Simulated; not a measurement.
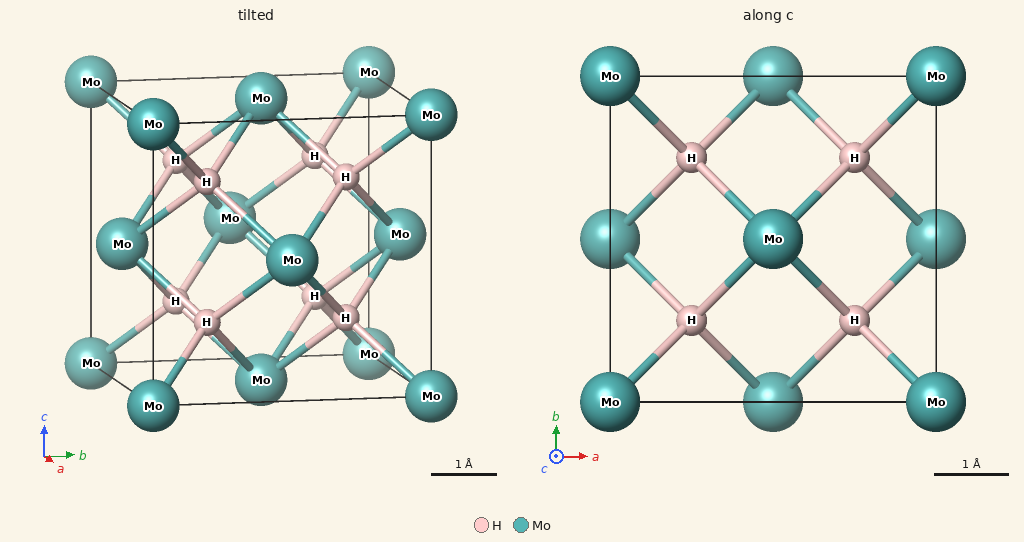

Crystal structure, ball-and-stick style, seen slightly off an axis and along the c axis. Thin lines show the conventional unit cell, with boundary atoms drawn in all their periodic places.

MoH$_{2}$, fluorite (CaF₂ type), space group Fm-3m (No. 225), a = 4.410 Å, b = 4.410 Å, c = 4.410 Å, α = 90.00°, β = 90.00°, γ = 90.00°. It goes back to a structure type filled with these elements by a generator (whether the compound takes this form wasn't checked). Earlier steps of the study may have refined or changed the cell and positions. An electronic-structure calculation with the program was run on it.

This one geometry was computed with an electronic-structure code (DFT, plane waves, PAW) at three levels of theory: r2SCAN, LDA and PBE.

Q: Which level gives the highest pressure at this volume, and what does that say about its equilibrium volume?

A: Highest: PBE (0.0 GPa), which points to the largest equilibrium volume. Lowest, with the smallest volume: LDA (-9.2 GPa). Levels within 0.5 GPa of each other can't be told apart.

Q: How does the band gap change with the level of theory?

A: All levels give a metal.

Q: Collect the results in a table.

A:
| level | cutoff (eV) | k-mesh of the run's cell | gap (eV) | pressure (GPa) |
| --- | --- | --- | --- | --- |
| r2SCAN | 500 | 18×18×18 | metal | -2.3 |
| LDA | 420 | 18×18×18 | metal | -9.2 |
| PBE | 420 | 18×18×18 | metal | 0.0 |

Gaps are taken on the k-mesh, the band path or extra points of each run.

Wall time of the runs with 3 atoms in the input: LDA single point, 15 s; PBE single point, 21 s; r2SCAN single point, 26 s. They ran on one thread of Intel Xeon 6975P-C (Granite Rapids). Launch command: `dft run input.yaml --threads 1 --pin off --max-ram 2560MiB --backend cpu --events-out ev --progress --plain --runs-dir out`. Each time covers all that its run computed. The hosts were shared with other jobs. The program was a development build.
